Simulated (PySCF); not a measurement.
# C$_{5}$H$_{8}$NOSi (doublet): what the fields show

Input file:

```
{"job": {"kind": "epr", "basis": "pcH-1"}, "charge": 0, "multiplicity": 2}
N     -2.570811     2.034484     0.238233
C     -1.743411     1.386746    -0.219702
C     -0.713994     0.560882    -0.759477
C     -1.052318    -0.945031    -0.497459
C     -0.396996    -1.365323     0.758800
C      0.998738    -0.914974     0.898008
Si     0.949884     0.859821     0.149613
O      2.024508     1.152868    -1.036754
H     -0.648882     0.767681    -1.830097
H     -2.131174    -1.105921    -0.469998
H     -0.646786    -1.507726    -1.346424
H     -0.982248    -1.630377     1.620405
H      1.669516    -1.515431     0.272359
H      1.353659    -0.991333     1.922315
H      0.933183     1.911741     1.158299
H      2.949534     1.310837    -0.869531
```

Command:

```sh
OMP_NUM_THREADS=1 python probes_run.py task.json out
```

Geometry: GFN2-xTB.

Method: UKS B3LYP, pcH-1 on C H N O Si, non-relativistic, mean-field spin-orbit, GIAO (PySCF).

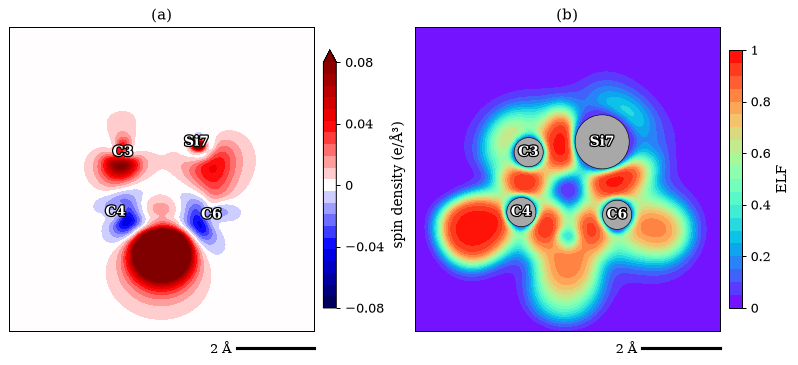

Figure 1. (a) spin density (α minus β); (b) ELF on the plane of atoms C3, Si7 and C6. Grey discs cover the atomic cores in the ELF map.

**Describe what can be read from this map.**

Atoms in the plane: C and Si.
C–Si (1.92 Å): the ELF peaks at about 0.95 between the atoms; a shared electron pair.
C–C (1.57 Å): the ELF peaks at about 0.95 between the atoms (localised, covalent bonding).
The unpaired spin (1 electron) lies mostly on C5 (about 0.6), in electrons by Hirshfeld's partition.

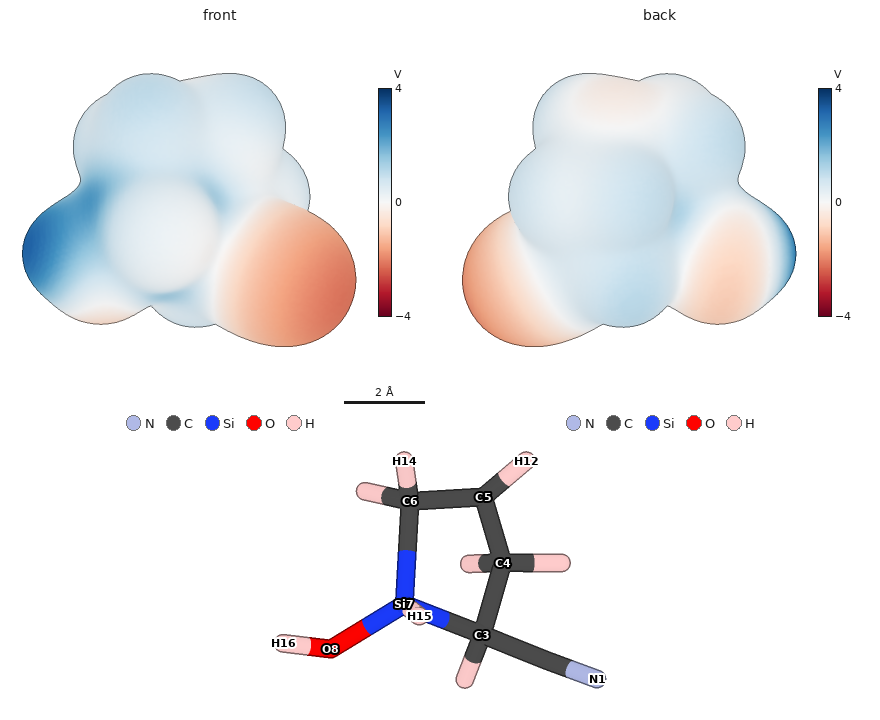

Figure 2. The electrostatic potential painted on the density surface at 0.002 e/bohr³, seen from the front and from behind; red is negative and blue positive. The bare structure is drawn below in the same view.

**Where is the surface potential most negative and most positive?**

The most negative region (about −2.1 V) lies over N1, the most positive (about +3.1 V) over H16. N1 is a likely acceptor of a hydrogen bond.

The PySCF run behind this (16 atoms in its input) needed 2.8 min of wall time on one thread of Arm Neoverse N1, with a peak memory of 0.97 GiB. The host was shared with other jobs, which can slow a run.
